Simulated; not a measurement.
BH5O3: several calculations on one system

Part 1: Relaxation

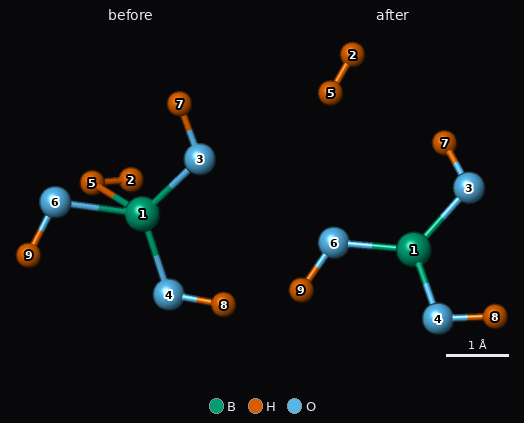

The structure of BH₅O₃ (started from a transition state, displaced along its imaginary mode) before (left) and after (right) a relaxation, at one scale.

A ball-and-stick model, seen at a tilt.

These are results of RKS PBE0-D4/def2-TZVP, not measurements.

Input file:
```yaml
crystal:
  periodic: [false, false, false]
  atoms:
    - {symbol: B, position_ang: [-0.040325, -0.143209, 0.112552]}
    - {symbol: H, position_ang: [-0.341556, 1.366701, -0.427314]}
    - {symbol: O, position_ang: [-1.293653, -0.740134, 0.053371]}
    - {symbol: O, position_ang: [0.484262, 0.089335, 1.375814]}
    - {symbol: H, position_ang: [0.181015, 1.086475, -0.801802]}
    - {symbol: O, position_ang: [0.907374, -0.297467, -0.959073]}
    - {symbol: H, position_ang: [-1.630970, -0.869904, -0.837118]}
    - {symbol: H, position_ang: [-0.059868, -0.273252, 2.079167]}
    - {symbol: H, position_ang: [1.793821, -0.218444, -0.595597]}
basis:
  gaussian: {orbitals: def2-TZVP}
hamiltonian: {xc: pbe0, dispersion: d4}
relax: {f_tol: 0.005, max_steps: 200}
```

Command:
```bash
dft run in.yaml --threads 4 --pin off --events-out ev --progress --plain --max-ram 9574MiB
```

**Summarise the run.**

After 48 accepted moves (54 points after the start) the energy has fallen by 37.1 kcal/mol. Largest force component: 2.7 eV/Å at the start, 0.005 eV/Å at the end. The line search rejected the trial steps at points 14, 15, 21, 23, 37, 43 of the run, counted from 0. The forces were under the threshold at step 16 (counted from 0), but the run went on from there. The atom that moves furthest after the best rigid fit is H2 (2.13 Å). Largest moves by element: H 2.13 Å, O 1.21 Å, B 0.65 Å. Among the contacts that change: B1–H2 1.632 → 3.815 Å, B1–H5 1.548 → 3.329 Å, B1–O6 1.439 → 1.368 Å, H2–H5 0.701 → 0.748 Å. Bond angles that change, for instance: B1–O6–H9 108.5° → 112.1°, O3–B1–O4 116.9° → 120.2°, B1–O3–H7 114.5° → 112.2°. The run took 87 s on 4 threads of Intel Xeon Platinum 8259CL @ 2.50GHz, on a shared host.

Part 2: Relaxation

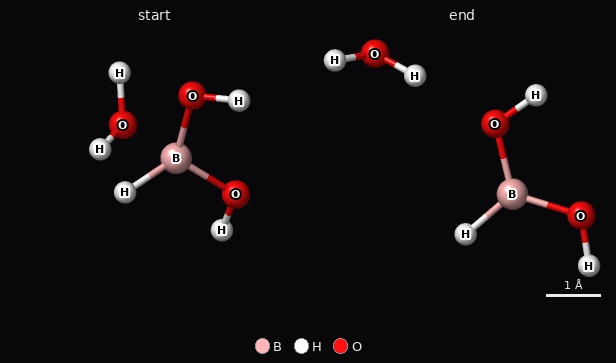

The structure of BH₅O₃ (started from a transition state, displaced along its imaginary mode) before (left) and after (right) a relaxation, at one scale.

Style: ball-and-stick. Shown at a tilt.

The calculation used an electronic-structure code, RKS PBE0-D4/def2-TZVP.

Input
```yaml
crystal:
  periodic: [false, false, false]
  atoms:
    - {symbol: B, position_ang: [-0.287074, 0.160647, 0.199505]}
    - {symbol: H, position_ang: [-0.484657, 1.257934, -0.239269]}
    - {symbol: O, position_ang: [-1.288278, -0.829112, 0.060445]}
    - {symbol: O, position_ang: [0.486227, 0.078698, 1.381767]}
    - {symbol: H, position_ang: [0.603406, 0.716761, -1.013690]}
    - {symbol: O, position_ang: [0.903565, -0.055224, -1.052326]}
    - {symbol: H, position_ang: [-1.657079, -0.847041, -0.823053]}
    - {symbol: H, position_ang: [-0.042281, -0.301902, 2.084229]}
    - {symbol: H, position_ang: [1.766269, -0.180662, -0.597607]}
basis:
  gaussian: {orbitals: def2-TZVP}
hamiltonian: {xc: pbe0, dispersion: d4}
relax: {f_tol: 0.005, max_steps: 200}
```

Command:
```bash
dft run in.yaml --threads 4 --pin off --events-out ev --progress --plain --max-ram 9574MiB
```

Describe what moved and what it gained.

Over 34 accepted moves (37 points after the start) the energy falls by 41.5 kcal/mol. The largest force component goes from 12 to 0.0038 eV/Å. The line search rejected the trial steps at points 8, 11, 15 of the run, counted from 0. The largest move after the best rigid fit is that of H5, 2.15 Å. Largest moves by element: H 2.15 Å, O 1.69 Å, B 0.86 Å. Some distances before and after: B1–H5 1.604 → 4.176 Å, B1–O6 1.741 → 3.837 Å, H5–O6 0.829 → 0.959 Å, B1–O3 1.415 → 1.358 Å. Among the angles between lasting bonds that change: H5–O6–H9 114.5° → 104.9°, H2–B1–O3 119.2° → 123.2°, O3–B1–O4 115.4° → 118.7°.

Part 3: Reaction

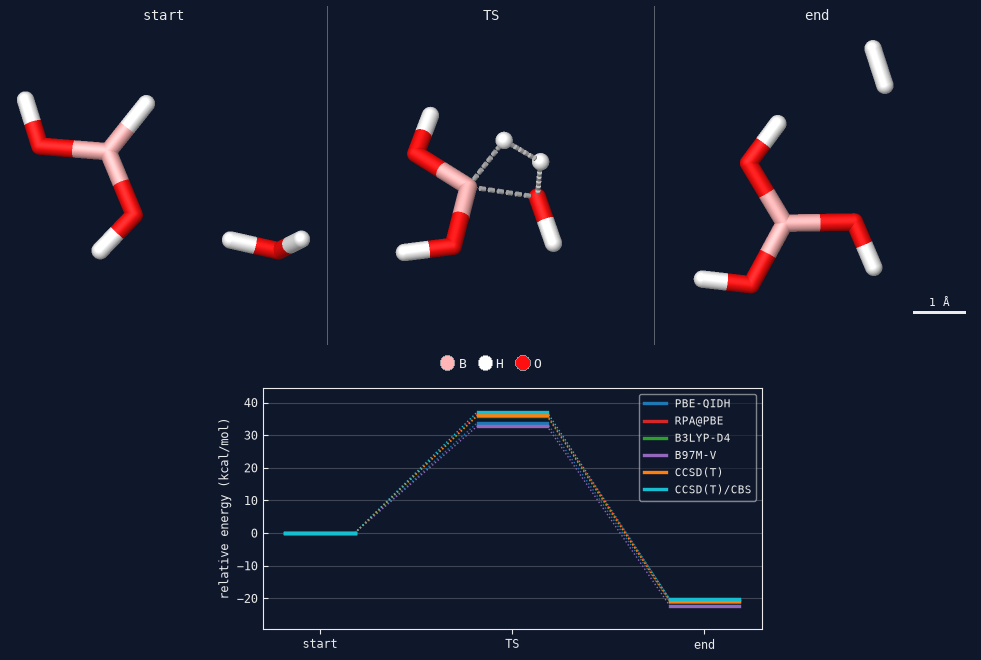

A reaction step of BH₅O₃, with its energy diagram. A stick model, seen at a tilt. Dashed sticks mark bonds that form or break.

Stationary points at PBE0-D4/def2-TZVP, single-point energies with PBE-QIDH, RPA@PBE, B3LYP-D4, B97M-V, CCSD(T), CCSD(T)/CBS (def2-TZVPP where no basis is named). The energies are electronic, without zero-point or thermal terms, and both ends are the minima reached downhill from the saddle, with any fragments still in contact. CCSD(T)/CBS stands for a frozen-core estimate: MP2 correlation extrapolated from def2-TZVPP and def2-QZVPP, CCSD(T) minus MP2 from the smaller set.

> Describe the step and its energetics.

Counted by bonded pieces, the start holds BH₃O₂ + H₂O and the end holds BH₃O₃ + H₂. From the start over the saddle to the end, bonds form: B–O (3.84 → 1.59 → 1.37 Å), H–H (4.05 → 1.07 → 0.75 Å). Bonds break: B–H (1.20 → 1.41 → 3.81 Å), H–O (0.96 → 1.20 → 2.73 Å). The saddle has one imaginary mode, 1401i cm⁻¹. With PBE-QIDH the barrier is 33.9 kcal/mol from the start and 54.9 kcal/mol from the end, and the end lies 21.0 kcal/mol below the start.

```csv
level,barrier from the start (kcal/mol),barrier from the end (kcal/mol),the end less the start (kcal/mol)
PBE-QIDH,33.9,54.9,−21.0
RPA@PBE,36.5,56.6,−20.1
B3LYP-D4,35.9,56.7,−20.7
B97M-V,32.9,55.2,−22.3
CCSD(T),36.1,57.0,−20.8
CCSD(T)/CBS,37.2,57.6,−20.3
```

Against CCSD(T)/CBS, RPA@PBE comes closest on the barrier from the start (−0.8 kcal/mol) and B97M-V misses most (−4.4 kcal/mol).
